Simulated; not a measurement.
## C₁₈Se: geometry relaxation (part 3 of 3)

C₁₈Se (slab, 19 atoms in the cell); DFT PBEsol, scalar-relativistic, plane waves, PAW, no spin polarisation; cutoff 420 eV, 2×2×1 k-mesh, Gaussian smearing of 0.02 eV. It belongs to a series of runs on one base structure; here: end point A relaxed.

Geometry of the input (Å; fractional positions):
```
7.3980  0.0000  0.0000
-3.6990  6.4069  0.0000
0.0000  0.0000  11.0000
C  0.0000  0.0000  0.0909
C  0.2222  0.1111  0.0909
C  0.0000  0.3333  0.0909
C  0.2222  0.4444  0.0909
C  -0.0000  0.6667  0.0909
C  0.2222  0.7778  0.0909
C  0.3333  0.0000  0.0909
C  0.5556  0.1111  0.0909
C  0.3333  0.3333  0.0909
C  0.5556  0.4444  0.0909
C  0.3333  0.6667  0.0909
C  0.5556  0.7778  0.0909
C  0.6667  0.0000  0.0909
C  0.8889  0.1111  0.0909
C  0.6667  0.3333  0.0909
C  0.8889  0.4444  0.0909
C  0.6667  0.6667  0.0909
C  0.8889  0.7778  0.0909
Se 0.0484  0.2950  0.2673
```

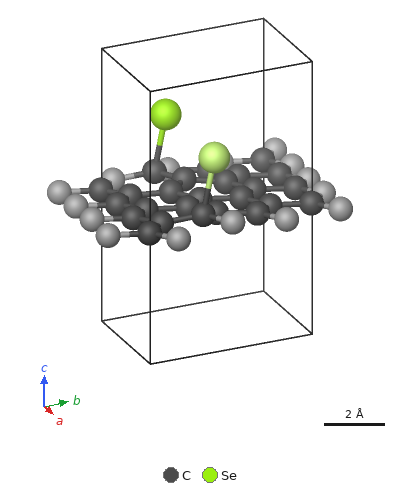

Fig. 1: The geometry at step 6 of the log (ball-and-stick view of the cell of the calculation, with the vacuum cut short, seen slightly off an axis; neighbours outside the cell are drawn fainter).

**Trajectory as extended XYZ, continued**
```
19
Lattice="7.3980 0.0000 0.0000 -3.6990 6.4069 0.0000 0.0000 0.0000 11.0000" Properties=species:S:1:pos:R:3:forces:R:3 step=2 energy=-9861.45594
C     0.0155   -0.0120    0.9520   -0.1657  -0.0666  -0.1223
C     1.2458    0.7042    0.9400   -0.0206   0.2657  -0.1789
C    -1.2359    2.1359    1.0647   -0.1102  -0.0448   0.4543
C     0.0156    2.8481    1.0429    0.6263   0.2567  -0.1316
C    -2.4635    4.2694    0.9858   -0.0006  -0.3914  -0.1418
C    -1.2263    4.9790    0.9876    0.2839  -0.0692  -0.0971
C     2.4748   -0.0051    0.9768    0.0922  -0.0279  -0.1591
C     3.7055    0.7083    0.9897    0.0345  -0.0083  -0.0861
C     1.2510    2.1250    0.9575    0.0727  -0.2803  -0.0832
C     2.4705    2.8450    0.9833    0.0284   0.0496  -0.0572
C     0.0072    4.2735    0.9925   -0.1978   0.0636   0.0608
C     1.2389    4.9799    0.9950    0.0600   0.1717  -0.0414
C     4.9347   -0.0089    0.9908   -0.0557  -0.1991   0.0550
C     6.1736    0.6960    1.0301    0.3417  -0.7714  -0.3343
C     3.7006    2.1331    0.9873    0.0038  -0.0112  -0.1126
C     4.9196    2.8551    0.9924   -0.4930   0.5715  -0.0694
C     2.4721    4.2672    1.0031    0.1436  -0.0455  -0.0044
C     3.7019    4.9799    0.9821   -0.1746   0.1098  -0.0875
Se   -0.8438    1.9645    3.0864   -0.4702   0.4282   1.1405
19
Lattice="7.3980 0.0000 0.0000 -3.6990 6.4069 0.0000 0.0000 0.0000 11.0000" Properties=species:S:1:pos:R:3:forces:R:3 step=3 energy=-9861.66146
C     0.0205   -0.0179    0.9349   -0.6044   0.1832   0.1101
C     1.2506    0.7015    0.9128    0.1861   0.2433   0.0071
C    -1.2355    2.1331    1.1506    0.0406  -0.1819   0.3470
C     0.0281    2.8460    1.0889    0.0967   0.0387  -0.1162
C    -2.4600    4.2634    0.9488   -0.1300  -0.2849  -0.0630
C    -1.2175    4.9722    0.9567    0.2861  -0.0199  -0.0396
C     2.4828   -0.0107    0.9296    0.0271   0.0116  -0.0639
C     3.7129    0.7031    0.9619   -0.0466   0.0121  -0.0389
C     1.2581    2.1164    0.9590   -0.3355  -0.1279   0.1310
C     2.4755    2.8406    0.9596    0.3059  -0.0583  -0.0171
C     0.0130    4.2702    0.9988   -0.2770  -0.1214   0.0635
C     1.2459    4.9758    0.9859    0.1420   0.1857  -0.0060
C     4.9410   -0.0180    0.9887    0.0896  -0.1290   0.0686
C     6.1832    0.6822    1.0540    0.3014  -0.2233  -0.3646
C     3.7033    2.1289    0.9577   -0.2417  -0.0046  -0.0207
C     4.9150    2.8585    0.9914    0.2568   0.2222   0.0574
C     2.4788    4.2620    0.9855   -0.0173   0.0561  -0.0621
C     3.7042    4.9761    0.9448    0.0266  -0.0640  -0.0494
Se   -0.9421    2.0548    3.2303   -0.1061   0.2620   0.0544
19
Lattice="7.3980 0.0000 0.0000 -3.6990 6.4069 0.0000 0.0000 0.0000 11.0000" Properties=species:S:1:pos:R:3:forces:R:3 step=4 energy=-9861.71017
C     0.0048   -0.0215    0.9303    0.2960   0.0214   0.0381
C     1.2526    0.7038    0.9197    0.0085  -0.4273   0.0696
C    -1.2307    2.1220    1.2047   -0.0998  -0.4370   0.1336
C     0.0263    2.8386    1.1172    0.1207  -0.1638   0.3082
C    -2.4562    4.2424    0.9257   -0.1398   0.6050  -0.0091
C    -1.2043    4.9591    0.9337   -0.3211   0.1963  -0.0299
C     2.4888   -0.0170    0.9053   -0.2045  -0.0899   0.0222
C     3.7140    0.6918    0.9436    0.1805  -0.0129   0.0715
C     1.2532    2.1019    0.9928    0.1334   0.4133  -0.0568
C     2.4874    2.8270    0.9546   -0.3056   0.0261   0.0395
C     0.0083    4.2592    1.0033    0.4088   0.2829  -0.0866
C     1.2547    4.9719    0.9699   -0.1947  -0.5324   0.0291
C     4.9486   -0.0357    0.9743    0.0570   0.5571   0.0081
C     6.1935    0.6692    1.0353   -0.4288   0.0586  -0.1948
C     3.7014    2.1194    0.9500    0.3120   0.0383   0.0693
C     4.9273    2.8555    1.0088   -0.1841  -0.4716  -0.0929
C     2.4867    4.2535    0.9600   -0.2589  -0.0631   0.0095
C     3.7029    4.9635    0.9129    0.4017  -0.1172   0.0019
Se   -1.0014    2.2335    3.2977    0.2191   0.1156  -0.3275
19
Lattice="7.3980 0.0000 0.0000 -3.6990 6.4069 0.0000 0.0000 0.0000 11.0000" Properties=species:S:1:pos:R:3:forces:R:3 step=5 energy=-9861.74539
C     0.0057   -0.0239    0.9300    0.0487   0.0911   0.0318
C     1.2516    0.6995    0.9258   -0.0158  -0.1016   0.0282
C    -1.2326    2.1160    1.2009   -0.0873  -0.2432   0.1044
C     0.0277    2.8368    1.1227   -0.0658  -0.1175   0.3250
C    -2.4594    4.2457    0.9256   -0.0603   0.1764  -0.0053
C    -1.2091    4.9616    0.9336   -0.0619   0.0109  -0.0157
C     2.4853   -0.0182    0.9111   -0.0368  -0.0076   0.0243
C     3.7135    0.6919    0.9502    0.0467  -0.0521   0.0377
C     1.2532    2.1034    0.9948    0.0997   0.0738  -0.0286
C     2.4835    2.8265    0.9596   -0.0996  -0.0151   0.0090
C     0.0090    4.2606    1.0022    0.0887   0.2375  -0.0526
C     1.2509    4.9683    0.9704   -0.0971  -0.2309   0.0033
C     4.9463   -0.0328    0.9722    0.0317   0.2397  -0.0068
C     6.1888    0.6678    1.0251   -0.1371  -0.0595  -0.1602
C     3.7015    2.1185    0.9555    0.1173   0.0691   0.0221
C     4.9245    2.8507    1.0043   -0.0602  -0.1194  -0.0516
C     2.4822    4.2511    0.9612   -0.0733   0.0352   0.0087
C     3.7036    4.9618    0.9136    0.1354  -0.1256   0.0082
Se   -0.9685    2.2527    3.2812    0.2268   0.1380  -0.2783
19
Lattice="7.3980 0.0000 0.0000 -3.6990 6.4069 0.0000 0.0000 0.0000 11.0000" Properties=species:S:1:pos:R:3:forces:R:3 step=6 energy=-9861.83943
C    -0.0023   -0.0315    0.9232   -0.1696   0.0723   0.0119
C     1.2451    0.6897    0.9394   -0.0851   0.4009  -0.0113
C    -1.2420    2.0949    1.2117   -0.1805   0.0993  -0.0207
C     0.0238    2.8290    1.1721   -0.3427   0.0005   0.4511
C    -2.4688    4.2427    0.9177    0.1040  -0.4659   0.0523
C    -1.2196    4.9604    0.9263    0.2530  -0.1990   0.0283
C     2.4756   -0.0240    0.9185    0.2758   0.1286   0.0048
C     3.7075    0.6862    0.9598   -0.2032  -0.1047  -0.0152
C     1.2492    2.0983    1.0158    0.2224  -0.4893  -0.0539
C     2.4749    2.8192    0.9718    0.0382  -0.0527  -0.0369
C     0.0015    4.2619    1.0057   -0.2947   0.1814  -0.0470
C     1.2388    4.9582    0.9654    0.0014   0.1988  -0.0413
C     4.9384   -0.0344    0.9568   -0.0489  -0.1956  -0.0307
C     6.1770    0.6571    0.9911    0.2202  -0.1047   0.0549
C     3.6971    2.1133    0.9640   -0.0370   0.0490  -0.0264
C     4.9182    2.8382    0.9995    0.0128   0.3188  -0.0820
C     2.4700    4.2426    0.9597    0.2468   0.1245   0.0041
C     3.6999    4.9505    0.9061   -0.3321  -0.0195  -0.0057
Se   -0.8265    2.3860    3.2354    0.3202   0.0577  -0.2335
19
Lattice="7.3980 0.0000 0.0000 -3.6990 6.4069 0.0000 0.0000 0.0000 11.0000" Properties=species:S:1:pos:R:3:forces:R:3 step=7 energy=-9861.90708
C    -0.0128   -0.0352    0.9219   -0.1192  -0.0627  -0.0117
C     1.2379    0.6871    0.9450   -0.0989   0.3247  -0.0186
C    -1.2569    2.0824    1.2256   -0.0884   0.2609  -0.1071
C     0.0147    2.8243    1.2337   -0.1556   0.1400   0.0935
C    -2.4779    4.2350    0.9151    0.1432  -0.4361   0.0520
C    -1.2272    4.9570    0.9243    0.1649  -0.1564   0.0508
C     2.4698   -0.0264    0.9188    0.2202   0.1009  -0.0172
C     3.6983    0.6812    0.9600   -0.2138  -0.0149  -0.0655
C     1.2462    2.0893    1.0301    0.1355  -0.4362  -0.1073
C     2.4667    2.8129    0.9726    0.0750  -0.0252  -0.0392
C    -0.0103    4.2655    1.0115   -0.2683  -0.0404  -0.0706
C     1.2259    4.9539    0.9580    0.0826   0.3220  -0.0398
C     4.9283   -0.0375    0.9431   -0.0804  -0.3346   0.0001
C     6.1661    0.6488    0.9782    0.2727   0.0826   0.2299
C     3.6908    2.1105    0.9603   -0.1441  -0.0864  -0.0449
C     4.9091    2.8323    0.9902    0.1418   0.2601   0.0826
C     2.4600    4.2385    0.9568    0.2088   0.0408  -0.0253
C     3.6901    4.9426    0.9001   -0.3177   0.1580  -0.0015
Se   -0.6609    2.4758    3.1947    0.0424  -0.0967   0.0396
19
Lattice="7.3980 0.0000 0.0000 -3.6990 6.4069 0.0000 0.0000 0.0000 11.0000" Properties=species:S:1:pos:R:3:forces:R:3 step=8 energy=-9861.88830 accepted=F
C    -0.0209   -0.0278    0.9304    0.1475  -0.1072   0.1474
C     1.2313    0.6963    0.9286    0.2409  -0.5285  -0.0614
C    -1.2582    2.1040    1.2344   -0.0348  -0.3349   0.2976
C     0.0145    2.8348    1.2478    0.2071  -0.2702  -0.1896
C    -2.4785    4.2258    0.9377   -0.1886   0.5752  -0.0047
C    -1.2254    4.9514    0.9375   -0.2099   0.1129  -0.0646
C     2.4713   -0.0263    0.9065   -0.3805  -0.0156  -0.1221
C     3.6892    0.6783    0.9347    0.1726   0.1099   0.1519
C     1.2485    2.0807    0.9983   -0.1791   0.5773   0.1261
C     2.4683    2.8107    0.9425   -0.1184   0.1062  -0.0163
C    -0.0160    4.2656    0.9966    0.3087   0.1191   0.1411
C     1.2257    4.9648    0.9370    0.0282  -0.4336   0.1259
C     4.9229   -0.0416    0.9563    0.3362   0.4403   0.0156
C     6.1706    0.6581    1.0427   -0.4687  -0.0681  -0.5123
C     3.6842    2.1072    0.9412    0.2483   0.0604   0.1011
C     4.9066    2.8410    1.0203   -0.1778  -0.3837  -0.2228
C     2.4646    4.2432    0.9407   -0.3358  -0.0851  -0.0224
C     3.6794    4.9503    0.9005    0.3762  -0.0595   0.0724
Se   -0.6202    2.4213    3.2063    0.0268   0.1879   0.0416
19
Lattice="7.3980 0.0000 0.0000 -3.6990 6.4069 0.0000 0.0000 0.0000 11.0000" Properties=species:S:1:pos:R:3:forces:R:3 step=9 energy=-9861.92416
C    -0.0168   -0.0337    0.9284    0.0001  -0.0151   0.0007
C     1.2351    0.6898    0.9338    0.0036  -0.0130  -0.0080
C    -1.2596    2.0909    1.2329    0.0212   0.0303   0.0268
C     0.0137    2.8276    1.2407    0.0028  -0.0136  -0.0004
C    -2.4788    4.2303    0.9264    0.0016   0.0003   0.0082
C    -1.2268    4.9539    0.9292    0.0020  -0.0195  -0.0023
C     2.4698   -0.0263    0.9077   -0.0061   0.0082  -0.0027
C     3.6933    0.6800    0.9492   -0.0065   0.0040  -0.0128
C     1.2466    2.0843    1.0133   -0.0222   0.0167   0.0002
C     2.4666    2.8115    0.9564   -0.0091   0.0094  -0.0167
C    -0.0132    4.2657    1.0071   -0.0072  -0.0070   0.0158
C     1.2264    4.9584    0.9519    0.0078   0.0047  -0.0086
C     4.9267   -0.0394    0.9483    0.0200  -0.0043   0.0018
C     6.1672    0.6530    1.0005   -0.0182   0.0282   0.0441
C     3.6873    2.1085    0.9516    0.0081  -0.0104  -0.0073
C     4.9076    2.8353    1.0012    0.0040  -0.0079   0.0259
C     2.4612    4.2399    0.9494   -0.0185  -0.0160   0.0012
C     3.6847    4.9456    0.9037    0.0061   0.0238   0.0014
Se   -0.6331    2.4629    3.2084    0.0105  -0.0188  -0.0672
19
Lattice="7.3980 0.0000 0.0000 -3.6990 6.4069 0.0000 0.0000 0.0000 11.0000" Properties=species:S:1:pos:R:3:forces:R:3 step=10 energy=-9861.92475
C    -0.0178   -0.0334    0.9303   -0.0084  -0.0127  -0.0001
C     1.2342    0.6893    0.9307    0.0158   0.0080  -0.0062
C    -1.2596    2.0922    1.2371   -0.0038  -0.0068   0.0097
C     0.0142    2.8275    1.2375    0.0042   0.0100   0.0077
C    -2.4796    4.2305    0.9320   -0.0125  -0.0024  -0.0057
C    -1.2276    4.9534    0.9325    0.0098   0.0108  -0.0126
C     2.4691   -0.0263    0.9053   -0.0029  -0.0017   0.0091
C     3.6927    0.6801    0.9465   -0.0174   0.0065   0.0110
C     1.2456    2.0842    1.0068    0.0130  -0.0031  -0.0063
C     2.4656    2.8117    0.9513    0.0059  -0.0123  -0.0075
C    -0.0137    4.2660    1.0081   -0.0057  -0.0011  -0.0090
C     1.2257    4.9588    0.9512    0.0092   0.0118  -0.0041
C     4.9265   -0.0387    0.9503    0.0145  -0.0140   0.0012
C     6.1665    0.6540    1.0067   -0.0088  -0.0049  -0.0108
C     3.6869    2.1086    0.9508   -0.0076  -0.0060  -0.0015
C     4.9068    2.8355    1.0075   -0.0025   0.0073  -0.0079
C     2.4600    4.2398    0.9474    0.0008   0.0079   0.0072
C     3.6836    4.9462    0.9051    0.0009   0.0013   0.0095
Se   -0.6211    2.4587    3.2028   -0.0045   0.0015   0.0164
```

**Results in brief**

| quantity | value |
| --- | --- |
| outcome | converged |
| electrons treated | 88 |
| free energy | −9861.9247 eV |
| Fermi energy | −0.453 eV |
| final volume | 521.38 Å³ |
| largest force (length of the vector) at the end | 0.022 eV/Å |
| hardware | 1 thread of Arm Neoverse V1, 24 GiB of memory available, shared host |
| wall time | 62 s |
| peak memory | 0.63 GiB |

**Notes**

The k-point mesh may be coarse for a cell of this size, so the results may not be converged.
